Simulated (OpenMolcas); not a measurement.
**C2H3ClF2 (1-chloro-1,1-difluoroethane) at B97-2/ANO-R2 (DKH4, RICD fitting)**

What is the energy change on altering one bond length of C2H3ClF2 (1-chloro-1,1-difluoroethane) at B97-2/ANO-R2 (DKH4, RICD fitting)? 

The results are computed with OpenMolcas 26.06.

### Step 1. The structure to begin with

C2H3ClF2: 8 atoms, total charge 0, spin state singlet. SMILES: `CC(F)(F)Cl`. Geometry: relaxed at GFN2-xTB.

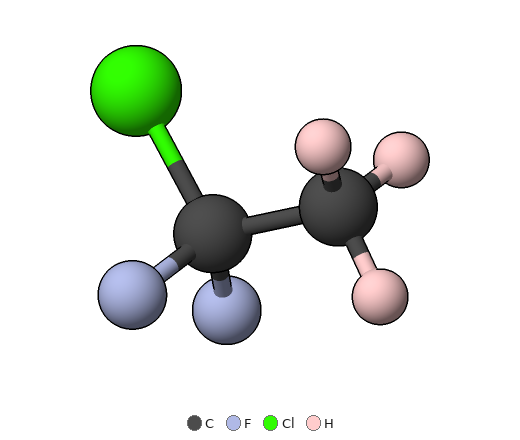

The structure, seen from a chosen angle (carbon dark grey, fluorine light blue, chlorine green, hydrogen pink).

### Step 2. A single-point energy at B97-2/ANO-R2 (DKH4, RICD fitting)

File job.input:

```
&GATEWAY
 Coord
 8
 bohr
 C     -1.13128454    -0.58371750     0.91217080
 C      0.99142591     0.34041526    -0.74897405
 F      3.25815240     0.02426408     0.36632341
 F      1.11346443    -0.96723742    -2.92765820
 Cl     0.66299151     3.62247270    -1.52092717
 H     -1.13941037     0.47859204     2.66804762
 H     -0.83463534    -2.57987300     1.31284943
 H     -2.92070401    -0.33493506    -0.06185074
 Basis=ANO-R2
 Group=NoSym
 RICD

&SEWARD
 Relativistic=R04O02
 Expert

&SCF
 KSDFT=HYB_GGA_XC_B97_2
 PrOrbitals=0
```

Run with:

```
export MOLCAS_MEM=1860
pymolcas job.input > job.log
```

What it wrote:

```text
--- Start Module: gateway ---
[...]
--- Stop Module: gateway /rc=_RC_ALL_IS_WELL_ ---
[...]
--- Start Module: seward ---
[...]
 ###    WARNING:  EXPERT option is ON!                                       ###
 ###############################################################################
               SEWARD will generate:
[...]
      Basis functions          213
--- Stop Module: seward /rc=_RC_ALL_IS_WELL_ ---
[...]
--- Start Module: scf ---
[...]
       Convergence after  12 Iterations
[...]
::    Total KS-DFT energy                            -739.6312401322
[...]
      Total spin, S                                     0.0000000000
[...]
      Total electronic charge=   50.000000
      Total            charge=   -0.000000
[...]
      Dipole Moment (debye):
      Origin of the operator (angstrom)=    0.5273    0.5471   -0.5077
                   X= -1.6672E+00               Y= -7.0329E-01               Z=  1.2913E+00           Total=  2.2230E+00
      Quadrupole Moment (debye*angstrom):
[...]
--- Stop Module: scf /rc=_RC_ALL_IS_WELL_ ---
[...]
```

It took 92 s on 1 thread of Arm Neoverse V1, shared host; peak memory 0.34 GiB.

### Step 3. The distorted shape at the same level

File job.input:

```
&GATEWAY
Coord
8
bohr
C     -2.19265300    -1.04578956     1.74275457
C      0.99142591     0.34041526    -0.74897405
F      3.25815240     0.02426408     0.36632341
F      1.11346443    -0.96723742    -2.92765820
Cl     0.66299151     3.62247270    -1.52092717
H     -2.20077882     0.01651999     3.49863139
H     -1.89600379    -3.04194506     2.14343320
H     -3.98207246    -0.79700711     0.76873303
Basis=ANO-R2
Group=NoSym
RICD
&SEWARD
Relativistic=R04O02
Expert
&SCF
KSDFT=HYB_GGA_XC_B97_2
PrOrbitals=0
```

Run with:

```
export MOLCAS_MEM=1860
pymolcas job.input > job.log
```

What it wrote:

```text
--- Start Module: gateway ---
[...]
--- Stop Module: gateway /rc=_RC_ALL_IS_WELL_ ---
[...]
--- Start Module: seward ---
[...]
 ###    WARNING:  EXPERT option is ON!                                       ###
 ###############################################################################
               SEWARD will generate:
[...]
      Basis functions          213
--- Stop Module: seward /rc=_RC_ALL_IS_WELL_ ---
[...]
--- Start Module: scf ---
[...]
       Convergence after  13 Iterations
[...]
::    Total KS-DFT energy                            -739.5295998402
[...]
      Total spin, S                                     0.0000000000
[...]
      Total electronic charge=   50.000000
      Total            charge=   -0.000000
[...]
      Dipole Moment (debye):
      Origin of the operator (angstrom)=    0.4429    0.5104   -0.4417
                   X= -1.6860E+00               Y= -6.6242E-01               Z=  1.2914E+00           Total=  2.2247E+00
      Quadrupole Moment (debye*angstrom):
[...]
--- Stop Module: scf /rc=_RC_ALL_IS_WELL_ ---
[...]
```

Run time: 94 s. Hardware: 1 thread of Arm Neoverse V1, shared host; peak memory 0.34 GiB.

### Step 4. Outcome

At B97-2/ANO-R2 (DKH4, RICD fitting):

```
                                                         quantity          value
                                        first shape: total energy  -739.63124 Eh
                                       first shape: dipole moment         2.22 D
                                         first shape: HOMO energy       -9.01 eV
                                         first shape: LUMO energy        0.28 eV
                                       first shape: HOMO–LUMO gap        9.30 eV
                                    distorted shape: total energy  -739.52960 Eh
                                   distorted shape: dipole moment         2.22 D
                                     distorted shape: HOMO energy       -8.09 eV
                                     distorted shape: LUMO energy       -2.02 eV
                                   distorted shape: HOMO–LUMO gap        6.07 eV
energy change with the C1–C2 bond stretched from 1.508 to 2.262 Å       2.766 eV
```

**Reading.** With the C1–C2 bond stretched from 1.508 to 2.262 Å the energy rises by 2.77 eV (64 kcal/mol). The first shape isn't relaxed at this level, so the change isn't measured from a minimum. Mulliken charges (distorted shape) run from -0.20 on C1 to +0.24 on C2.
